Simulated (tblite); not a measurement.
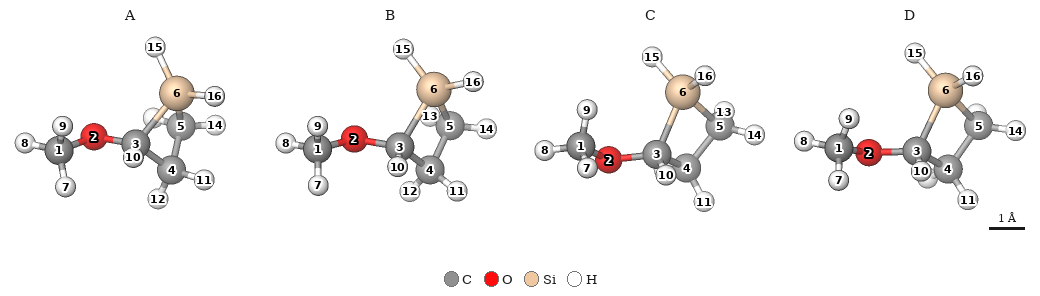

4 geometries from one relaxation of C4H10OSi, in shuffled order. The picture is a ball-and-stick view, seen at a tilt.

Theory: GFN2-xTB geometry optimisation, gas phase (tblite). 

Order the frames from highest to lowest energy.

Answer. A, B, D, C. They are steps 0, 37, 60, 106, at +25.6 kcal/mol, +2.94 kcal/mol, +1.29 kcal/mol relative to the last. The largest move after the best rigid fit is that of H13, 1.48 Å. By element the largest moves are H 1.48 Å, O 0.71 Å, C 0.59 Å, Si 0.42 Å. Some distances before and after: C3–Si6 1.867 → 1.935 Å, C5–Si6 1.844 → 1.911 Å, O2–C3 1.365 → 1.417 Å, C3–C4 1.502 → 1.538 Å. Bond angles that change, for instance: C3–C4–C5 89.9° → 100.1°, C3–C4–H12 116.1° → 108.5°, H7–C1–H9 114.9° → 108.2°. Groups turn about O2–C3 by about 55°. After 106 geometry steps the energy has fallen by 25.6 kcal/mol. Cost: 0.63 s on 1 thread of Arm Neoverse V1, with other jobs on the host.
